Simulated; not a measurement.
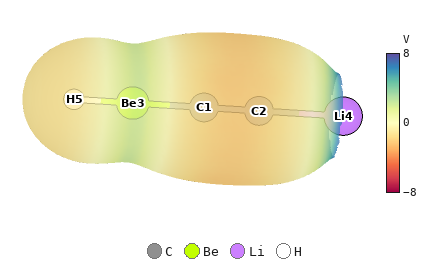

Figure 1: C2HBeLi. The electrostatic potential painted on the density surface at 0.004 e/bohr³, seen at a tilt; the colour scale runs from red (negative) to blue (positive).

Geometry: r2SCAN-D4/def2-SVP.

These are results of isolated molecule in a Gaussian basis; Kohn-Sham density functional theory, functional PBE0, not measurements.

```xyz
5

C     0.0000    0.0000   -0.0329
C     0.0000    0.0000   -1.2832
Be    0.0000    0.0000    1.5885
Li    0.0000    0.0000   -3.1994
H     0.0000    0.0000    2.9270
```

Which sites attract a positive test charge, and which a negative one?

Answer. A positive charge is drawn to the negative regions and a negative charge to the positive ones. The most negative region (about −2.2 V) lies over C1 and C2, the most positive (about +6.5 V) over Li4.

Time and hardware: the run behind this (5 atoms in its input) needed 3 s (wall time) on one thread of Arm Neoverse V2. The host was shared, so the time is rough. The program was a development build.
